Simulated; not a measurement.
# K on Rh(100): the work function

The potential energy of an electron, averaged over planes parallel to the surface, for a clean slab of Rh(100) and one with K on its upper face (PBE). Zero is each slab's Fermi level.

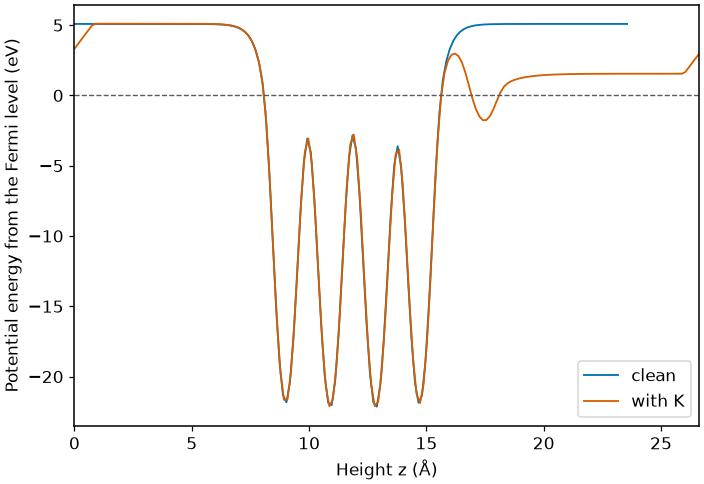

There is one K atom to 28.9 Å² of surface. K lowers the work function of the covered face from 5.08 to 1.54 eV; the bare lower face of the same slab stays at 5.10 eV. A drop means that the layer carries a dipole with its positive end outwards, of 0.57 e Å for each adsorbate. The slopes at the cell's edges are the counter-step of the dipole correction.

Values given without a source come from calculations.

What the underlying runs cost (PBE, cutoff 420 eV), all on 4 threads of Arm Neoverse V1, shared host:

| run | formula | atoms | k-mesh | wall time |
| --- | --- | --- | --- | --- |
| relaxation of atoms | Rh | 4 | 11×11×1 | 12 s |
| relaxation of atoms and DOS | KRh16 | 17 | 6×6×1 | 4.1 min |
